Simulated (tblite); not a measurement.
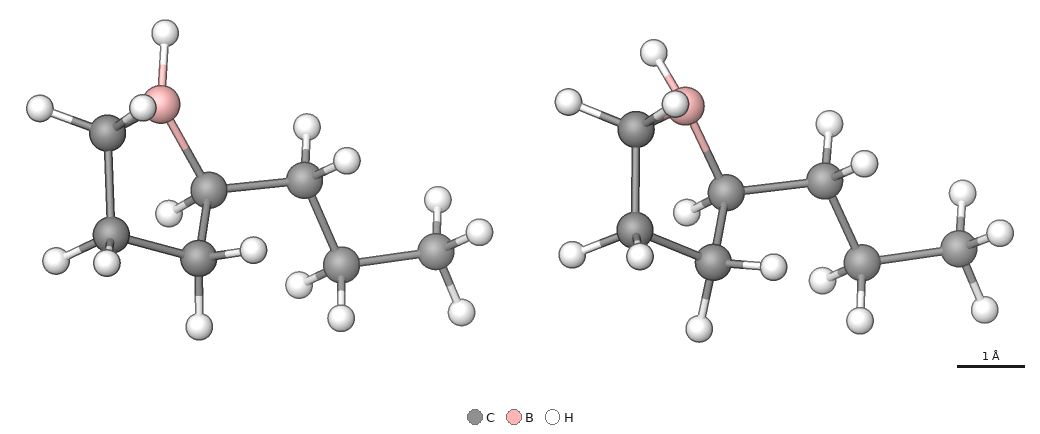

Two geometries of C7H15B, drawn at one scale. One is the start of a relaxation, the other its converged end. Style: ball-and-stick. Shown from a free direction.

Level of theory: GFN2-xTB geometry optimisation, gas phase (tblite). 

Q: Which one is relaxed?

A: The left one is the relaxed one. The largest move after the best rigid fit is that of an H atom, 0.63 Å. Largest moves by element: H 0.63 Å, C 0.15 Å, B 0.07 Å. Among the contacts that change: C–H 1.123 → 1.091 Å, B–H 1.185 → 1.167 Å, C–C 1.521 → 1.537 Å, C–C 1.545 → 1.533 Å. Bond angles that change, for instance: C–B–H 118.7° → 126.5°, C–C–B 112.5° → 117.7°, B–C–H 111.9° → 117.0°. The energy falls by 10.8 kcal/mol in 97 geometry steps.

Timing: the GFN2-xTB geometry optimisation behind this (23 atoms in its input) took 1.1 s (wall time) on one thread of Arm Neoverse N1, with a peak memory of 0.18 GiB. The host was shared with other jobs.
